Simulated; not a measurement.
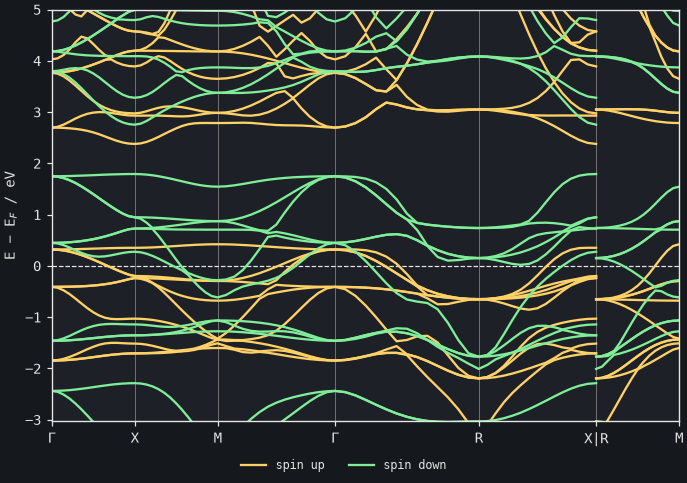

Band structure. Energies are counted from the Fermi level.

What lattice type does the k path imply?

A simple cubic lattice: the path Γ–X–M–Γ–R–X|R–M runs through the special points of its Brillouin zone.

Calculation on TiAl3F, space group Pm-3m (No. 221), 5 atoms in the cell; a = 5.15 Å, b = 5.15 Å, c = 5.15 Å, α = 90.00°, β = 90.00°, γ = 90.00°.

Method: DFT PBE, scalar-relativistic, plane waves, PAW, spin-polarised, 8×8×8 k mesh, 420 eV cutoff.

Metal, semiconductor or insulator?

A metal: 3 spin-up and 2 spin-down bands cross the Fermi level along this path.

Which levels at Γ lie nearest to the Fermi level?

At Γ the nearest levels lie 0.41 eV below and 0.32 eV above the Fermi level.

The structure is an invented one, so it need not be a known or stable phase.

Cost: the run behind this (5 atoms in its input, 2 SCF iterations) took 2 min of wall time on one thread of Intel Xeon Platinum 8259CL (Skylake/Cascade Lake), with a peak memory of 0.6 GiB. The host was shared with other jobs. The program was a development build.
